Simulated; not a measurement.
Ligand exchange: AlBr3 + C3H6O → Al(CH3)Br2 + C2H3BrO

Species: AlBr3 `[Br][Al]([Br])[Br]`, singlet; C3H6O `CC(C)=O`, singlet; Al(CH3)Br2, singlet; C2H3BrO (acetyl bromide) `CC(=O)Br`, singlet. The partners trade Br for CH3: Al–Br and C–CH3 bonds give way to Al–CH3 and C–Br.

Shapes, held fixed at every level: PBE0-D4/def2-TZVP. Programs: an electronic-structure code. Electronic energies: no zero-point or thermal term.

| level | kind | ΔE (kJ/mol) | less CCSD(T)/def2-TZVPP |
| --- | --- | --- | --- |
| HF/def2-SVP | Hartree–Fock | +173.9 | +38.8 |
| HF/def2-TZVPP | Hartree–Fock | +165.7 | +30.6 |
| r2SCAN-D4/def2-TZVPP | meta-GGA | +122.5 | -12.6 |
| B3LYP-D4/def2-TZVPP | global hybrid | +126.0 | -9.1 |
| wB97X-V/def2-TZVPP | range-separated hybrid | +137.3 | +2.2 |
| B2PLYP/def2-TZVPP | double hybrid | +129.1 | -6.0 |
| CCSD/def2-TZVPP | coupled cluster or CI | +142.3 | +7.2 |
| CCSD(T)/def2-TZVPP | coupled cluster or CI | +135.1 | 0.0 |

The highest level, CCSD(T)/def2-TZVPP, gives ΔE = +135.1 kJ/mol; the levels span +122.5 to +173.9. The column of differences is taken from that level and isn't an error. No measured value is set beside it here. Relativity is left out for Br. Outer-core shells of Br are correlated, in sets that cover them unevenly.

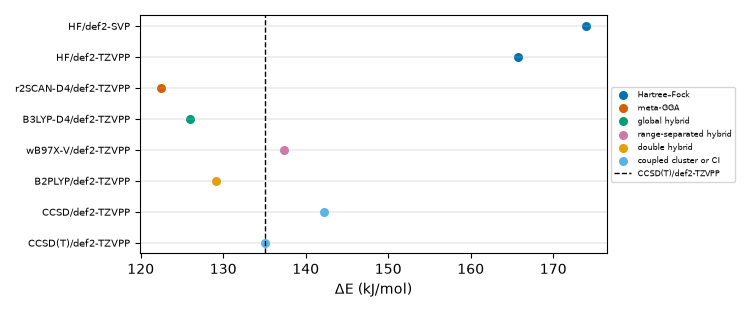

The values of the table, level by level.

Cost: 27 timed runs behind this (inputs of 4 to 10 atoms) took 2 s to 2.3 min of wall time each (median 6 s), on 2 to 4 threads of Arm Neoverse V1 or Intel Xeon Platinum 8375C (where recorded). Some hosts were shared, so the times are rough. The program was a development build.
